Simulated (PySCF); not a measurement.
## Run report: HIBr (charge +1), geometry relaxation

The run: geometry relaxation of HIBr, charge +1, SMILES [BrH+]I. Method and program: PBE0-D3(BJ)/def2-SVP geometry optimisation, gas phase (PySCF 2.14.0).

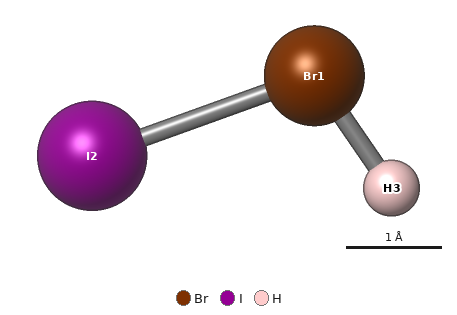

**Figure 1.** The input geometry (ball-and-stick view, seen on its broad side; atoms are numbered from 1 in the order of the input).

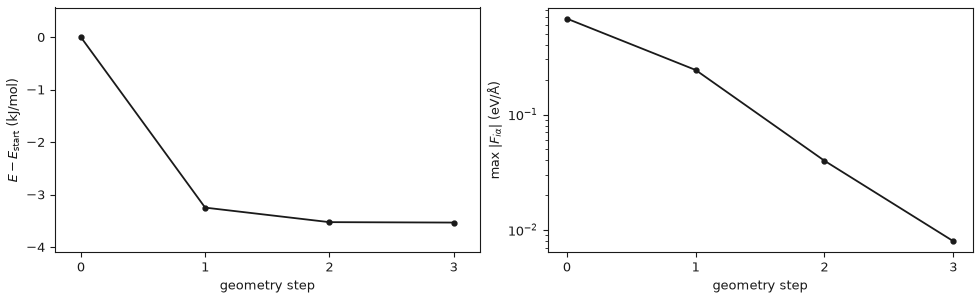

**Figure 2.** Progress of the relaxation, step by step (steps are counted from 0).

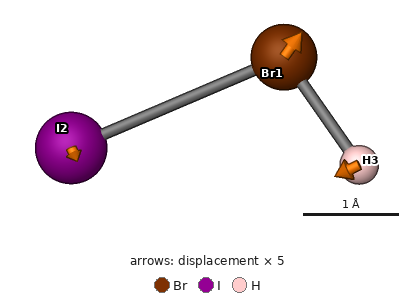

**Figure 3.** The starting structure with the displacements as orange arrows, magnified 5 times (ball-and-stick view, seen at a tilt). The two geometries are laid on each other by the best rigid fit. The energy falls by 3.53 kJ/mol in 3 geometry steps. The largest force component goes from 0.68 to 0.008 eV/Å. Br1 moves most after the best rigid fit: 0.068 Å. Largest moves by element: Br 0.068 Å, H 0.060 Å, I 0.034 Å. Among the contacts that change: Br1–I2 2.492 → 2.548 Å, Br1–H3 1.435 → 1.448 Å. Among the angles that change: I2–Br1–H3 104.5° → 98.0°. (Atoms are counted from 1 in the order of the input.)

The input and output of the run follow.

Input file
```
{"job": {"xc": "PBE0", "basis": "def2-SVP", "d3": "d3bj", "grid": 1, "kind": "geom"}, "charge": 1, "multiplicity": 1}
Br     1.324438     0.001470     0.001148
I     -1.166316    -0.045726    -0.061023
H      1.713756    -1.368690    -0.172818
```

The first line tells a small driver script what to run in PySCF; the rest is the geometry in Å.

Command:
```bash
OMP_NUM_THREADS=1 python <driver script> task.json out
```

Output
```
step   0  E = -2871.49907878  max force = 0.013190
step   1  E = -2871.50031613  max force = 0.004734
step   2  E = -2871.50042164  max force = 0.000773
step   3  E = -2871.50042463  max force = 0.000155
optimisation converged
```

Trajectory as extended XYZ (Å, eV, eV/Å), 4 frames, from step=0 to step=3
```
3
Properties=species:S:1:pos:R:3:forces:R:3 step=0 energy=-78137.46989
Br    1.3244    0.0015    0.0011    0.6783   0.5753   0.0954
I    -1.1663   -0.0457   -0.0610   -0.5397  -0.1516  -0.0341
H     1.7138   -1.3687   -0.1728   -0.1386  -0.4237  -0.0613
3
Properties=species:S:1:pos:R:3:forces:R:3 step=1 energy=-78137.50356
Br    1.3912    0.0530    0.0117   -0.1138  -0.2434  -0.0296
I    -1.1631   -0.0989   -0.0733    0.0777   0.0417   0.0061
H     1.6374   -1.3692   -0.1768    0.0361   0.2018   0.0235
3
Properties=species:S:1:pos:R:3:forces:R:3 step=2 energy=-78137.50643
Br    1.3780    0.0430    0.0154   -0.0398   0.0304   0.0095
I    -1.1691   -0.0957   -0.0697    0.0310   0.0005  -0.0007
H     1.6586   -1.3619   -0.1829    0.0088  -0.0309  -0.0088
3
Properties=species:S:1:pos:R:3:forces:R:3 step=3 energy=-78137.50651
Br    1.3738    0.0442    0.0215    0.0080  -0.0044   0.0059
I    -1.1689   -0.0999   -0.0670   -0.0062  -0.0031  -0.0021
H     1.6624   -1.3588   -0.1916   -0.0018   0.0075  -0.0038
```

Key numbers

```tsv
quantity	value
outcome	converged
total energy	−2871.500425 hartree
point group	Cs
hardware	1 CPU thread, shared host
wall time	13 s
peak memory	0.41 GiB
```

Hardware: one thread of Arm Neoverse N1. The machine was shared with other jobs.
